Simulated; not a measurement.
# (SrO)2(KF)2 [001] superlattice, started as rocksalt type: phonon inputs changed

Which inputs matter for the phonons of (SrO)2(KF)2 [001] superlattice, started as rocksalt type, and which break the run?

Calculated with an electronic-structure code; DFT LDA, scalar-relativistic, plane waves, PAW.

The structure was built from a prototype and need not be the compound's stable phase.

## (1) The structure

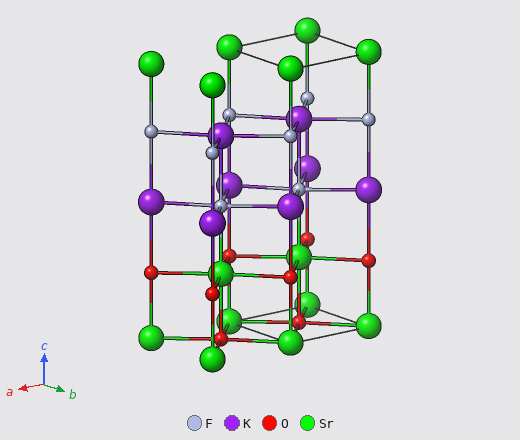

The starting structure, seen from a free direction (fluorine light blue, potassium purple, oxygen red, strontium green). 2×1×1 cells are drawn. Some periodic images of atoms are drawn too.

## (2) Modes at Γ

The cell comes from relaxations at this level that are not shown. The zone centre is the only wavevector solved here; it holds the modes that light can see, as far as symmetry allows. The response to a homogeneous field gives the Born charges and the dielectric tensor, and its change with displacement the Raman tensors.

Contents of input.yaml:

```yaml
crystal:
  lattice:
    - [2.5387491958, 2.5387491958, 0.0]
    - [-2.5387491958, 2.5387491958, 0.0]
    - [0.0, 0.0, 10.3063957861]
  atoms:
    - { symbol: F, position: [0.5, 0.5, 0.4933842526] }
    - { symbol: F, position: [1.0, 0.0, 0.7566157474] }
    - { symbol: K, position: [0.0, 0.0, 0.5000320703] }
    - { symbol: K, position: [0.5, 0.5, 0.7499679297] }
    - { symbol: O, position: [0.5, 0.5, 0.0081505324] }
    - { symbol: O, position: [1.0, 0.0, 0.2418494676] }
    - { symbol: Sr, position: [0.0, 0.0, 0.0036035784] }
    - { symbol: Sr, position: [0.5, 0.5, 0.2463964216] }
kpoints:
  mp_grid: { grid: [8, 8, 2] }
hamiltonian:
  xc: lda
scf:
  occupations: { method: fixed }
output:
  eigenvalues: true
phonons:
  method: dfpt
  dielectric: true
  rigid_motions: translations
  raman: true
```

On the command line:

```
> dft run input.yaml --threads 8 --pin off --max-ram 14336MiB --backend cpu --events-out ev --progress --plain --runs-dir out
```

Numbers of over 12 decimals in the logs are rounded to 6 here.

What it wrote:

```text
Engine: dft, aarch64-unknown-linux-gnu
Pseudopotentials: kind: paw
Pseudopotential: F, paw, valence charge 7, recommended cutoff 420 eV (normal), F.paw
Pseudopotential: K, paw, valence charge 9, recommended cutoff 420 eV (normal), K.paw
Pseudopotential: O, paw, valence charge 6, recommended cutoff 420 eV (normal), O.paw
Pseudopotential: Sr, paw, valence charge 10, recommended cutoff 420 eV (normal), Sr.paw
Functional definition: SPW92
  exchange = slater_x
  correlation = pw_c
Crystal: 8 atoms, lattice volume = 132.855 Å³
Basis set: ecut = 420 eV, 2567 PW (Γ), exchange–correlation on 48×48×144 points (8 copies of the dense FFT grid, shifted against one another)
Bands: 40, of which v1, the nominal top of the filled ones, is band 32 counted from 1 (31 counted from 0)
Symmetry: 16 space group operations
k-points: 42 of 128 (irreducible under 2 space group operations, time reversal used)
Non-local potential: F, projectors of the file, l = 0: 2, l = 1: 2, l = 2: 1
Non-local potential: K, projectors of the file, l = 0: 3, l = 1: 2, l = 2: 2
Non-local potential: O, projectors of the file, l = 0: 2, l = 1: 2, l = 2: 1
Non-local potential: Sr, projectors of the file, l = 0: 3, l = 1: 2, l = 2: 2
PAW form: soft (Blöchl's): semilocal exchange-correlation on the pseudo side does not see the compensation charge
PAW frozen core: F, regenerated for the run's functional, and the local potential with it (the file was generated under x = pbe(κ = 0.804, μ = 0.219515), c = pbe(β = 0.066725))
PAW frozen core: K, regenerated for the run's functional, and the local potential with it (the file was generated under x = pbe(κ = 0.804, μ = 0.219515), c = pbe(β = 0.066725))
PAW frozen core: O, regenerated for the run's functional, and the local potential with it (the file was generated under x = pbe(κ = 0.804, μ = 0.219515), c = pbe(β = 0.066725))
PAW frozen core: Sr, regenerated for the run's functional, and the local potential with it (the file was generated under x = pbe(κ = 0.804, μ = 0.219515), c = pbe(β = 0.066725))
PAW one-centre angular grid: F, 110 points (default); XC on 64 Gauss nodes
PAW one-centre angular grid: K, 110 points (default); XC on 64 Gauss nodes
PAW one-centre angular grid: O, 110 points (default); XC on 64 Gauss nodes
PAW one-centre angular grid: Sr, 110 points (default); XC on 64 Gauss nodes
Initial density: superposition of atomic densities (neutral atoms: chi_scale 0, normalization atom), corrected by the library's trained network
Initial wavefunctions: pseudopotential atomic-orbital guess
Functional: x = slater, c = lda
SCF iter   1: F=—  HF=-12591.060349 eV  |F-HF|=—  |Δ(HF+E_count)|=         —  Δρ=1.73e-2  dr2=3.53e-1  ethr=1.77e-3  ⟨swp⟩=5.4  Hψ=6983  notcnv=0  defer=168
preconditioner: auto → Resta (q_TF=auto, 2.416 Å⁻¹)  ε∞=3.5  [insulator: Δε(μ)=3.113 eV  Ē_g=15.334 eV  n_scr=26 (ndim 8)  ℏωp=24.1 eV  f_vac=0.040  ε∞_Penn≈3.5]
SCF iter   2: F=—  HF=-12590.983958 eV  |F-HF|=—  |Δ(HF+E_count)|=   7.64e-2  Δρ=7.54e-3  dr2=3.77e-2  ethr=5.51e-4  ⟨swp⟩=2.2  Hψ=3107  notcnv=0  defer=245
SCF iter   3: F=—  HF=-12590.974755 eV  |F-HF|=—  |Δ(HF+E_count)|=   9.20e-3  Δρ=2.44e-3  dr2=4.99e-3  ethr=5.89e-5  ⟨swp⟩=2.0  Hψ=2683  notcnv=0  defer=252
SCF iter   4: F=—  HF=-12590.973611 eV  |F-HF|=—  |Δ(HF+E_count)|=   1.14e-3  Δρ=1.15e-3  dr2=1.25e-3  ethr=7.79e-6  ⟨swp⟩=3.0  Hψ=2901  notcnv=0  defer=252
SCF iter   5: F=—  HF=-12590.973317 eV  |F-HF|=—  |Δ(HF+E_count)|=   2.94e-4  Δρ=1.87e-4  dr2=3.88e-5  ethr=1.96e-6  ⟨swp⟩=2.0  Hψ=2817  notcnv=0  defer=245
SCF iter   6: F=—  HF=-12590.973334 eV  |F-HF|=—  |Δ(HF+E_count)|=   1.68e-5  Δρ=4.48e-5  dr2=1.48e-6  ethr=6.06e-8  ⟨swp⟩=2.0  Hψ=2603  notcnv=0  defer=138
SCF iter   7: F=—  HF=-12590.973335 eV  |F-HF|=—  |Δ(HF+E_count)|=   7.58e-7  Δρ=6.93e-6  dr2=8.88e-8  ethr=2.31e-9  ⟨swp⟩=3.0  Hψ=3292  notcnv=0  defer=119
SCF iter   8: F=—  HF=-12590.973335 eV  |F-HF|=—  |Δ(HF+E_count)|=   3.46e-8  Δρ=1.60e-6  dr2=4.91e-9  ethr=1.39e-10  ⟨swp⟩=2.0  Hψ=2271  notcnv=0  defer=119
SCF iter   9: F=—  HF=-12590.973335 eV  |F-HF|=—  |Δ(HF+E_count)|=  2.55e-10  Δρ=3.63e-7  dr2=3.29e-10  ethr=7.67e-12  ⟨swp⟩=2.3  Hψ=2523  notcnv=0  defer=119
SCF iter  10: F=-12590.973335 eV  HF=-12590.973335 eV  |F-HF|=5.46e-12  |Δ(HF+E_count)|=  5.64e-11  Δρ=1.24e-7  dr2=1.89e-11  ethr=1.00e-12  ⟨swp⟩=17.4  Hψ=13137  notcnv=0
SCF 1 converged in 10 iterations: F = -12590.973335 eV  dr2 = 1.89e-11
  greatest PAW one-centre occupation: 0.987 electrons in one spin orbital (limit 2), on the Sr atom at site 7 (counted from 0), in its partial waves of l = 0
DFPT response loops at Γ: preconditioner auto → Resta (q_TF=auto, 2.416 Å⁻¹)  ε∞=4.2 (no band partly filled); β = 1.00, the filter's whole step (`scf.mixing.beta` (0.50) is not read by the response loops at its default; to damp them type it under 1.00, their step now; it binds the ground state too); Broyden in place of MSR1
── the response to a field inside a basis, on 8×8×4 k-points: an SCF that follows is theirs, and a resumed run solves both again ──
Bands: 33, of which v1, the nominal top of the filled ones, is band 32 counted from 1 (31 counted from 0)
k-points: 20 of 256
Initial density: handed on by an earlier stage of this run
Initial wavefunctions: pseudopotential atomic-orbital guess (no wavefunctions were taken with the density)
Eigensolver: Dense (20 Hₖ)
SCF iter   1: F=—  HF=-12590.877433 eV  |F-HF|=—  |Δ(HF+E_count)|=         —  Δρ=5.53e-4  dr2=1.19e-4  ethr=1.00e-1
preconditioner: auto → Resta (q_TF=auto, 2.416 Å⁻¹)  ε∞=3.9  [insulator: Δε(μ)=3.649 eV  Ē_g=14.078 eV  n_scr=26 (ndim 8)  ℏωp=24.1 eV  f_vac=0.032  ε∞_Penn≈3.9]
SCF iter   2: F=—  HF=-12590.877423 eV  |F-HF|=—  |Δ(HF+E_count)|=   9.65e-6  Δρ=2.25e-4  dr2=3.58e-5  ethr=1.86e-7
SCF iter   3: F=—  HF=-12590.877423 eV  |F-HF|=—  |Δ(HF+E_count)|=   3.42e-7  Δρ=1.28e-4  dr2=7.28e-6  ethr=5.59e-8
SCF iter   4: F=—  HF=-12590.877423 eV  |F-HF|=—  |Δ(HF+E_count)|=   7.33e-7  Δρ=3.59e-5  dr2=1.24e-6  ethr=1.14e-8
SCF iter   5: F=—  HF=-12590.877423 eV  |F-HF|=—  |Δ(HF+E_count)|=   2.65e-7  Δρ=7.62e-6  dr2=4.75e-8  ethr=1.94e-9
SCF iter   6: F=—  HF=-12590.877423 eV  |F-HF|=—  |Δ(HF+E_count)|=   1.55e-8  Δρ=1.39e-6  dr2=2.18e-9  ethr=7.42e-11
SCF iter   7: F=-12590.877423 eV  HF=-12590.877423 eV  |F-HF|=3.46e-11  |Δ(HF+E_count)|=   1.55e-9  Δρ=2.07e-7  dr2=6.13e-11  ethr=3.41e-12
SCF 1 converged in 7 iterations: F = -12590.877423 eV  dr2 = 6.13e-11
[...]
ASR residual per site (eV/Å²): 3.84e-5 3.84e-5 2.50e-5 2.50e-5 4.26e-5 4.26e-5 1.12e-4 1.12e-4
  Γ frequencies (cm⁻¹): 0.00 0.00 0.00 75.25 75.25 75.53 75.53 113.46 113.46 155.91 164.28 192.68 194.58 211.38 211.38 226.52 226.52 240.43 245.14 245.14 247.74 247.74 362.33 385.76
  ε∞ (high-frequency dielectric tensor):
        3.007802     0.000000     0.000000
        0.000000     3.007802     0.000000
        0.000000     0.000000     2.780894
  ε⁰ (static dielectric tensor: ions relaxed, cell fixed):
       12.081087    -0.000000     0.000000
       -0.000000    12.081087    -0.000000
        0.000000    -0.000000     9.110667
  ε⁰ − ε∞ (ionic part):
        9.073286    -0.000000     0.000000
       -0.000000     9.073286    -0.000000
        0.000000    -0.000000     6.329773
  softest optical mode at Γ: 75.25 cm⁻¹; the repairs (sum rule, projections) moved no ω² at Γ by more than (2.35 cm⁻¹)²
  Born effective charges Z* (e; rows j = field, columns β = displacement):
    site 0:
        -1.15407    0.00000   -0.00000
        -0.00000   -1.15407   -0.00000
         0.00000   -0.00000   -1.50748
    site 1:
        -1.15407    0.00000    0.00000
        -0.00000   -1.15407   -0.00000
         0.00000   -0.00000   -1.50748
    site 2:
         1.15373   -0.00000    0.00000
        -0.00000    1.15373    0.00000
         0.00000   -0.00000    1.35831
    site 3:
         1.15373   -0.00000   -0.00000
         0.00000    1.15373   -0.00000
        -0.00000   -0.00000    1.35831
    site 4:
        -2.47542    0.00000    0.00000
        -0.00000   -2.47542   -0.00000
         0.00000   -0.00000   -1.73706
    site 5:
        -2.47542   -0.00000    0.00000
         0.00000   -2.47542   -0.00000
         0.00000   -0.00000   -1.73706
    site 6:
         2.47576    0.00000    0.00000
         0.00000    2.47576    0.00000
         0.00000    0.00000    1.88622
    site 7:
         2.47576    0.00000    0.00000
         0.00000    2.47576   -0.00000
         0.00000   -0.00000    1.88622
  Z* charge neutrality: 1.104e-2 e pre-enforcement
  solved inside a basis spanned on kpoints, on 8×8×4 k-points: ε∞ is read to err by 1.1e-2, Z* by 1.3e-2 e (field_mesh: kpoints solves on kpoints); Z* is corrected for what the basis lacks
  Raman tensors (in the event stream and the table raman_tensors.tsv): an entry may err by 6.0e-2 Å², one of the second-order susceptibility by 2.7e-19 pm/V (basis, points and sum rule); their sum over the sites missed zero by 4.441e-16 Å² ahead of its enforcement
  optical modes at Γ without the LO–TO term, one row a degenerate level:
      ω (cm⁻¹)  modes    IR ((D/Å)²/amu)  static Raman (Å⁴/amu)  depolarisation
         75.25      2             0.0000                 0.1332           0.750
         75.53      2             0.0640                 0.0000               —
        113.46      2             0.0000                 0.0595           0.750
        155.91      1             0.3388                 0.0000               —
        164.28      1             0.0000                 4.6647           0.002
        192.68      1             0.0000                 0.7753           0.045
        194.58      1            13.1952                 0.0000               —
        211.38      2            46.1025                 0.0000               —
        226.52      2             0.0000                 0.1021           0.750
        240.43      1             0.0000                 2.2036           0.016
        245.14      2             5.2455                 0.0000               —
        247.74      2             0.0000                 0.0459           0.750
        362.33      1             0.0000                 5.7337           0.643
        385.76      1             4.7384                 0.0000               —
  optical modes at Γ + LO–TO along q̂ = [1.0000, 0.0000, 0.0000]:
      ω (cm⁻¹)  modes    IR ((D/Å)²/amu)  static Raman (Å⁴/amu)  depolarisation
         75.25      2             0.0000                 0.1332           0.750
         75.53      1             0.0320                 0.0000               —
         75.78      1             0.0016                 0.0000               —
        113.46      2             0.0000                 0.0595           0.750
        155.91      1             0.3388                 0.0000               —
        164.28      1             0.0000                 4.6647           0.002
        192.68      1             0.0000                 0.7753           0.045
        194.58      1            13.1952                 0.0000               —
        211.38      1            23.0512                 0.0000               —
        226.52      2             0.0000                 0.1021           0.750
        240.43      1             0.0000                 2.2036           0.016
        241.55      1             0.0358                 0.0000               —
        245.14      1             2.6227                 0.0000               —
        247.74      2             0.0000                 0.0459           0.750
        362.33      1             0.0000                 5.7337           0.643
        385.76      1             4.7384                 0.0000               —
        428.48      1            25.6685                 0.0000               —
  optical modes at Γ + LO–TO along q̂ = [0.0000, 1.0000, 0.0000]:
      ω (cm⁻¹)  modes    IR ((D/Å)²/amu)  static Raman (Å⁴/amu)  depolarisation
         75.25      2             0.0000                 0.1332           0.750
         75.53      1             0.0320                 0.0000               —
         75.78      1             0.0016                 0.0000               —
        113.46      2             0.0000                 0.0595           0.750
        155.91      1             0.3388                 0.0000               —
        164.28      1             0.0000                 4.6647           0.002
        192.68      1             0.0000                 0.7753           0.045
        194.58      1            13.1952                 0.0000               —
        211.38      1            23.0512                 0.0000               —
        226.52      2             0.0000                 0.1021           0.750
        240.43      1             0.0000                 2.2036           0.016
        241.55      1             0.0358                 0.0000               —
        245.14      1             2.6227                 0.0000               —
        247.74      2             0.0000                 0.0459           0.750
        362.33      1             0.0000                 5.7337           0.643
        385.76      1             4.7384                 0.0000               —
        428.48      1            25.6685                 0.0000               —
  optical modes at Γ + LO–TO along q̂ = [0.0000, 0.0000, 1.0000]:
      ω (cm⁻¹)  modes    IR ((D/Å)²/amu)  static Raman (Å⁴/amu)  depolarisation
         75.25      2             0.0000                 0.1332           0.750
         75.53      2             0.0640                 0.0000               —
        113.46      2             0.0000                 0.0595           0.750
        156.80      1             0.0069                 0.0000               —
        164.28      1             0.0000                 4.6647           0.002
        192.68      1             0.0000                 0.7753           0.045
        211.38      2            46.1025                 0.0000               —
        226.52      2             0.0000                 0.1021           0.750
        240.43      1             0.0000                 2.2036           0.016
        245.14      2             5.2455                 0.0000               —
        247.74      2             0.0000                 0.0459           0.750
        301.18      1             4.8359                 0.0000               —
        362.33      1             0.0000                 5.7337           0.643
        448.52      1            13.4296                 0.0000               —
[key lines of the parts left out:]
SCF converged after 10 iterations
Free energy (F): -12590.973335 eV
Fermi energy:    6.668729 eV
```

It took 2.4 min on 8 threads of Arm Neoverse V2, shared host; peak memory 3.1 GiB.

In the SCF lines HF is the Harris–Foulkes energy and dr2 the Hartree energy of the density residual, in eV; the loop may stop once dr2 is under the threshold and the program's other checks hold. Hψ counts applications of the Hamiltonian.

A gap read on the k-mesh alone can miss the band edges.

Numbers from this step:

| Property | Result |
| --- | --- |
| gap on the k-mesh | 3.383 eV |
| volume per atom | 16.61 Å³ |
| sum-rule residual before enforcement | 1.12e-4 eV/Å² |
| miss of the charge sum rule | 0.01104 e |
| estimated error of the dielectric tensor | 0.01135 |
| estimated error of the Born charges | 0.01281 e |
| point group | 4/mmm |
| highest optical mode at the zone centre (no LO-TO term) | 385.8 cm⁻¹ |
| lowest optical zone-centre mode | 75.25 cm⁻¹ |
| mean high-frequency dielectric constant | 2.932 |
| largest Born charge (third of the trace) | 2.279 e |
| mean static dielectric constant | 11.09 |
| top of the zone-centre spectrum with the field | 448.5 cm⁻¹ |

Without the LO-TO term. Patterns of degenerate modes are one choice out of their space. Modes at Γ, with each element's share of the kinetic energy:

| mode | frequency (cm⁻¹) | symmetry | F % | K % | O % | Sr % |
| --- | --- | --- | --- | --- | --- | --- |
| 1 | 0.0 | acoustic | 12 | 24 | 10 | 54 |
| 2 | 0.0 | acoustic | 12 | 24 | 10 | 54 |
| 3 | 0.0 | acoustic | 12 | 24 | 10 | 54 |
| 4 | 75.2 | Eg | 29 | 59 | 1 | 12 |
| 5 | 75.2 | Eg | 29 | 59 | 1 | 12 |
| 6 | 75.5 | Eu | 20 | 44 | 4 | 32 |
| 7 | 75.5 | Eu | 20 | 44 | 4 | 32 |
| 8 | 113.5 | Eg | 4 | 8 | 5 | 82 |
| 9 | 113.5 | Eg | 4 | 8 | 5 | 82 |
| 10 | 155.9 | A2u | 6 | 60 | 6 | 28 |
| 11 | 164.3 | A1g | 12 | 54 | 2 | 32 |
| 12 | 192.7 | A1g | 3 | 42 | 0 | 54 |
| 13 | 194.6 | A2u | 74 | 13 | 6 | 7 |
| 14 | 211.4 | Eu | 1 | 1 | 85 | 13 |
| 15 | 211.4 | Eu | 1 | 1 | 85 | 13 |
| 16 | 226.5 | Eg | 0 | 0 | 93 | 6 |
| 17 | 226.5 | Eg | 0 | 0 | 93 | 6 |
| 18 | 240.4 | A1g | 76 | 1 | 13 | 10 |
| 19 | 245.1 | Eu | 67 | 31 | 1 | 0 |
| 20 | 245.1 | Eu | 67 | 31 | 1 | 0 |
| 21 | 247.7 | Eg | 67 | 33 | 1 | 0 |
| 22 | 247.7 | Eg | 67 | 33 | 1 | 0 |
| 23 | 362.3 | A1g | 8 | 3 | 84 | 5 |
| 24 | 385.8 | A2u | 8 | 2 | 78 | 11 |

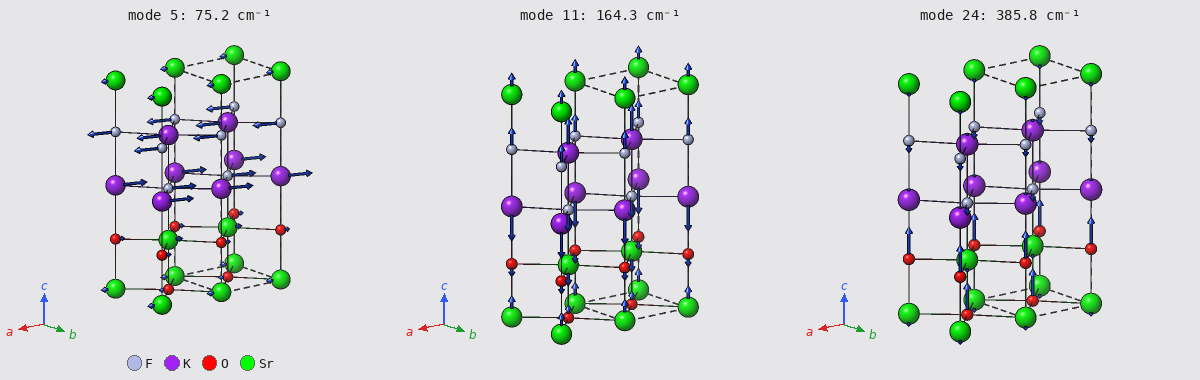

Displacement patterns of modes 5, 11 and 24 at Γ; arrows are exaggerated. 2×1×1 cells are drawn. Some periodic images of atoms are drawn too.

Before it was imposed, the acoustic sum rule was missed by 1.1e-4 eV/Å² and the charge sum rule by 0.011 e. Small misses are needed for a sound result but don't prove that mesh and cutoff are converged. The lowest optical mode is real, 75.2 cm⁻¹.

[end of part 1 of 2]

[Logs are printed without paths, hosts, clocks, repeated set-up lines and the standing remarks that a program may print on its own settings, such as how far it seeks lower states.]

[Hosts, paths, dates, database ids (printed as entryN), source tags and the programs' standing remarks are cut or masked in the printed files.]
